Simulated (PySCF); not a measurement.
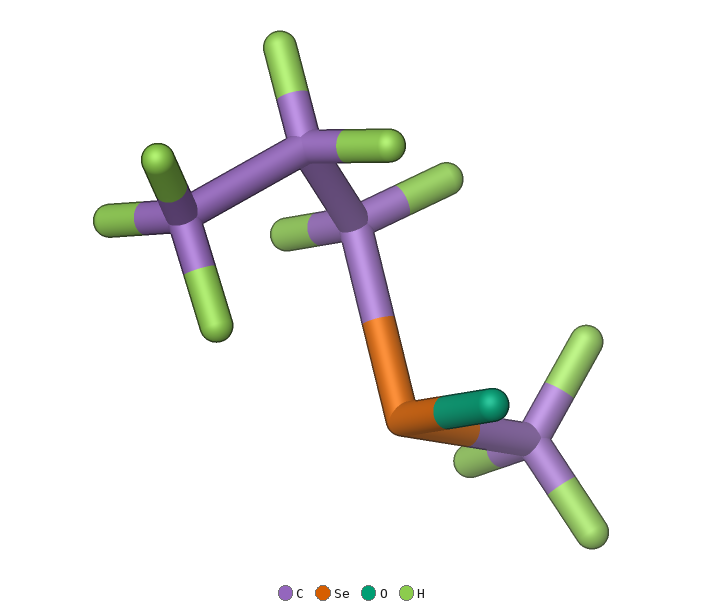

Geometry: a frame of a GFN2-xTB molecular-dynamics simulation, not a minimum. Level of theory: PBE0/pcSseg-1, gas phase (PySCF 2.14.0).

Estimate the HOMO–LUMO gap.

Answer. 6.74 eV.

What is the dipole moment?

Answer. 4.00 D.

What is the HOMO energy (Kohn–Sham orbital)?

Answer. −6.40 eV.

Run time: the PBE0/pcSseg-1 NMR shielding run behind this (16 atoms in its input) took 87 s on one thread (processor not recorded).
